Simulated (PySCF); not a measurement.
**C2H9BSi: geometry relaxation**

System: C2H9BSi, SMILES BCC[SiH3].
Method: PBE0-D3(BJ)/def2-SVP geometry optimisation, gas phase (PySCF 2.14.0).

It belongs to a series of runs on one base structure; here: constitutional isomer.

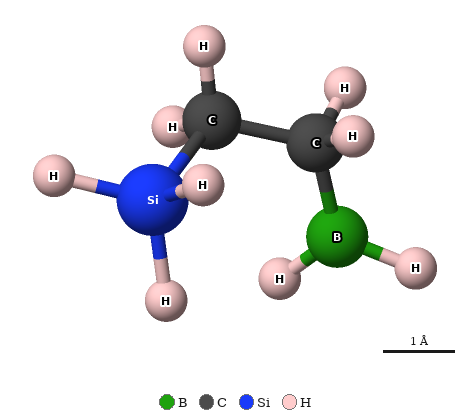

*The input geometry (ball-and-stick view, seen at a tilt).*

Input file:
```
{"job": {"xc": "PBE0", "basis": "def2-SVP", "d3": "d3bj", "grid": 1, "shake": 0.01, "kind": "geom"}, "charge": 0, "multiplicity": 1}
B     -1.731150     0.564210    -0.661230
C     -0.951890    -0.638070    -0.114150
C      0.501560    -0.751050    -0.546190
Si     1.651930     0.593120     0.238720
H     -1.372830     1.185140    -1.603080
H     -2.785630     0.870150    -0.185850
H     -1.478890    -1.520830    -0.475670
H     -0.996840    -0.698340     0.972580
H      0.582070    -0.686190    -1.606340
H      0.903760    -1.736500    -0.249440
H      1.606320     0.427680     1.708970
H      2.994770     0.440210    -0.249230
H      1.082640     1.933580    -0.100670
```

The first line tells a small driver script what to run in PySCF; the rest is the geometry in Å.

Machine: 1 CPU thread, shared host.

Launched with:
```bash
OMP_NUM_THREADS=1 python <driver script> task.json out
```

What the program printed:
```
step   0  E = -395.50546975  max force = 0.034248
step   1  E = -395.51131164  max force = 0.006109
step   2  E = -395.51152987  max force = 0.001217
step   3  E = -395.51156120  max force = 0.001011
step   4  E = -395.51157692  max force = 0.000717
step   5  E = -395.51158598  max force = 0.000432
optimisation converged
```

Trajectory as extended XYZ (Å, eV, eV/Å), 6 frames, from step=0 to step=5:
```
13
Properties=species:S:1:pos:R:3:forces:R:3 step=0 energy=-10762.25201
B    -1.7311    0.5642   -0.6612   -0.6226   0.0090   0.1910
C    -0.9519   -0.6381   -0.1142    1.0537   0.3255   0.0468
C     0.5016   -0.7510   -0.5462    0.7042   0.1570   1.5135
Si    1.6519    0.5931    0.2387   -1.7611  -0.5987  -0.2602
H    -1.3728    1.1851   -1.6031    0.3211   0.3244  -0.5629
H    -2.7856    0.8701   -0.1858   -0.3285   0.0891   0.1924
H    -1.4789   -1.5208   -0.4757   -0.6201  -0.4813  -0.1545
H    -0.9968   -0.6983    0.9726   -0.3726  -0.0763   0.5298
H     0.5821   -0.6862   -1.6063    0.1857   0.0822  -1.3922
H     0.9038   -1.7365   -0.2494    0.1324   0.0420  -0.0792
H     1.6063    0.4277    1.7090    0.0855   0.0274   0.3184
H     2.9948    0.4402   -0.2492    1.1056  -0.0019  -0.3489
H     1.0826    1.9336   -0.1007    0.1169   0.1014   0.0061
13
Properties=species:S:1:pos:R:3:forces:R:3 step=1 energy=-10762.41098
B    -1.6841    0.4409   -0.5802    0.1430  -0.0185  -0.0022
C    -0.8269   -0.7334   -0.0141   -0.0996   0.0318   0.0541
C     0.6352   -0.8490   -0.4411    0.0809   0.1503  -0.3142
Si    1.7271    0.5021    0.3133    0.2014  -0.1497  -0.1086
H    -1.3247    1.0657   -1.5554   -0.0150  -0.0250  -0.0167
H    -2.7510    0.7176   -0.0856   -0.0652  -0.0402   0.0255
H    -1.4117   -1.6140   -0.3804    0.0067   0.0817   0.0234
H    -0.9350   -0.8040    1.0844   -0.0415  -0.0249  -0.0296
H     0.7234   -0.7774   -1.5477   -0.0144   0.0047   0.2768
H     1.0626   -1.8277   -0.1668    0.0355  -0.0123   0.0367
H     1.7294    0.3906    1.8053   -0.0207   0.0015   0.0213
H     3.1465    0.3838   -0.1706   -0.1358  -0.0059   0.0463
H     1.2303    1.8654   -0.0479   -0.0754   0.0063  -0.0127
13
Properties=species:S:1:pos:R:3:forces:R:3 step=2 energy=-10762.41691
B    -1.6828    0.4430   -0.5799   -0.0077  -0.0225  -0.0295
C    -0.8247   -0.7239   -0.0097    0.0520   0.0573   0.0410
C     0.6393   -0.8415   -0.4401   -0.0224  -0.0098  -0.0626
Si    1.7365    0.4950    0.3118    0.0623  -0.0021  -0.0021
H    -1.3369    1.0631   -1.5628    0.0077  -0.0106   0.0029
H    -2.7601    0.6984   -0.0905   -0.0077  -0.0114   0.0118
H    -1.4119   -1.5992   -0.3781   -0.0226   0.0161  -0.0164
H    -0.9406   -0.7981    1.0870   -0.0005  -0.0174  -0.0092
H     0.7264   -0.7662   -1.5391   -0.0121   0.0028   0.0412
H     1.0679   -1.8209   -0.1661   -0.0029  -0.0057   0.0088
H     1.7366    0.3815    1.8048   -0.0042   0.0086   0.0012
H     3.1472    0.3750   -0.1741   -0.0199  -0.0052   0.0068
H     1.2243    1.8547   -0.0498   -0.0220  -0.0002   0.0061
13
Properties=species:S:1:pos:R:3:forces:R:3 step=3 energy=-10762.41777
B    -1.6856    0.4413   -0.5811   -0.0172  -0.0158  -0.0199
C    -0.8228   -0.7184   -0.0067    0.0490   0.0520   0.0452
C     0.6394   -0.8384   -0.4401   -0.0130  -0.0304   0.0165
Si    1.7425    0.4934    0.3122   -0.0065   0.0141   0.0069
H    -1.3405    1.0556   -1.5676   -0.0027   0.0001  -0.0013
H    -2.7661    0.6898   -0.0937    0.0083  -0.0035   0.0016
H    -1.4131   -1.5906   -0.3772   -0.0235  -0.0058  -0.0205
H    -0.9397   -0.7957    1.0894    0.0021  -0.0137  -0.0023
H     0.7229   -0.7611   -1.5372    0.0017   0.0045  -0.0226
H     1.0660   -1.8195   -0.1676   -0.0070   0.0002  -0.0020
H     1.7450    0.3792    1.8054    0.0005   0.0027  -0.0028
H     3.1498    0.3726   -0.1774    0.0097  -0.0024  -0.0044
H     1.2235    1.8524   -0.0449   -0.0014  -0.0020   0.0057
13
Properties=species:S:1:pos:R:3:forces:R:3 step=4 energy=-10762.41820
B    -1.6885    0.4391   -0.5837   -0.0204  -0.0075   0.0067
C    -0.8202   -0.7122   -0.0028    0.0283   0.0343   0.0163
C     0.6399   -0.8364   -0.4398    0.0016  -0.0259   0.0368
Si    1.7477    0.4923    0.3128   -0.0327   0.0110   0.0059
H    -1.3511    1.0493   -1.5753    0.0014  -0.0066  -0.0029
H    -2.7698    0.6808   -0.0949    0.0044   0.0051  -0.0018
H    -1.4147   -1.5817   -0.3757   -0.0127  -0.0086  -0.0144
H    -0.9371   -0.7926    1.0928    0.0001  -0.0051  -0.0019
H     0.7203   -0.7570   -1.5366    0.0066   0.0028  -0.0307
H     1.0636   -1.8193   -0.1693   -0.0036   0.0022  -0.0063
H     1.7536    0.3764    1.8057    0.0036  -0.0027  -0.0017
H     3.1530    0.3706   -0.1813    0.0148   0.0020  -0.0066
H     1.2247    1.8514   -0.0386    0.0086  -0.0010   0.0004
13
Properties=species:S:1:pos:R:3:forces:R:3 step=5 energy=-10762.41844
B    -1.6920    0.4372   -0.5833    0.0054  -0.0089   0.0009
C    -0.8183   -0.7076    0.0009   -0.0020   0.0070   0.0089
C     0.6401   -0.8350   -0.4399    0.0028  -0.0048   0.0193
Si    1.7503    0.4921    0.3127   -0.0222   0.0025   0.0037
H    -1.3566    1.0375   -1.5815   -0.0103   0.0024  -0.0055
H    -2.7733    0.6787   -0.0946    0.0067   0.0072  -0.0001
H    -1.4166   -1.5750   -0.3740   -0.0005  -0.0029  -0.0060
H    -0.9341   -0.7906    1.0962    0.0007  -0.0049   0.0012
H     0.7184   -0.7532   -1.5373    0.0034   0.0005  -0.0110
H     1.0622   -1.8193   -0.1723   -0.0015   0.0015  -0.0039
H     1.7607    0.3728    1.8053    0.0039  -0.0039  -0.0005
H     3.1546    0.3714   -0.1860    0.0061   0.0040  -0.0034
H     1.2259    1.8519   -0.0329    0.0076   0.0003  -0.0037
```

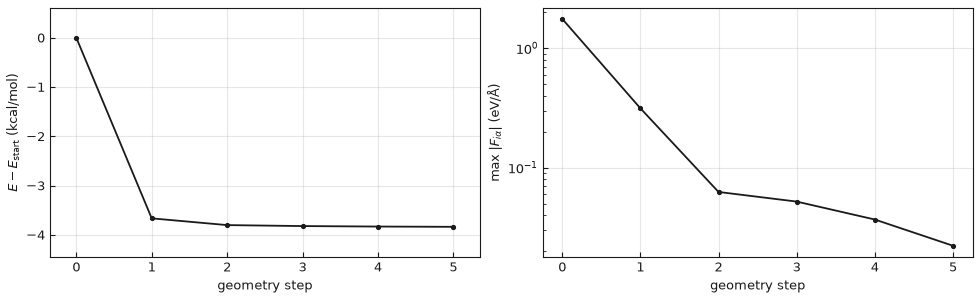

*Progress of the relaxation, step by step (steps are counted from 0).*

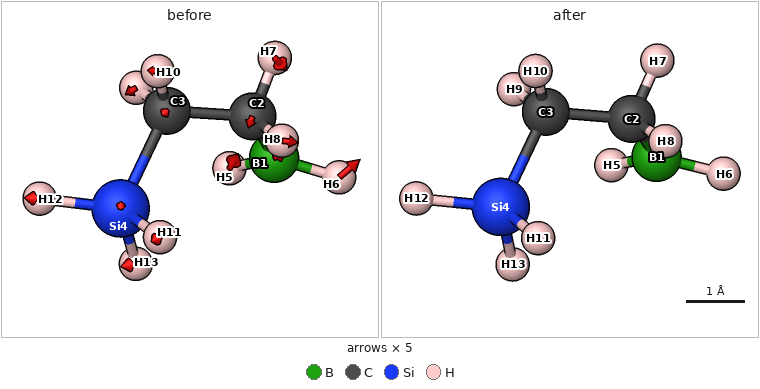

*Before (left) and after (right) the relaxation, at one scale (ball-and-stick view, seen at a tilt). The red arrows give the displacements, magnified 5 times.*

H6 moves most after the best rigid fit: 0.100 Å. By element the largest moves are H 0.100 Å, B 0.054 Å, C 0.047 Å, Si 0.033 Å. Among the contacts that change: Si4–H12 1.437 → 1.495 Å, C3–Si4 1.936 → 1.887 Å, C3–H9 1.065 → 1.103 Å, C2–H7 1.090 → 1.118 Å. Among the angles that change: B1–C2–H7 105.7° → 98.3°, C3–C2–H8 108.6° → 112.3°, B1–C2–C3 116.3° → 119.3°. The energy falls by 3.84 kcal/mol in 5 geometry steps. The largest force component goes from 1.8 to 0.022 eV/Å. (Atoms are counted from 1 in the order of the input.)

Key numbers:

| quantity | value |
| --- | --- |
| outcome | converged |
| total energy | −395.511586 hartree |
| dipole moment | 1.18 D |
| point group | C1 |
| wall time | 22 s |
| peak memory | 0.43 GiB |

Hardware: one thread of Arm Neoverse V1. The machine was shared with other jobs.
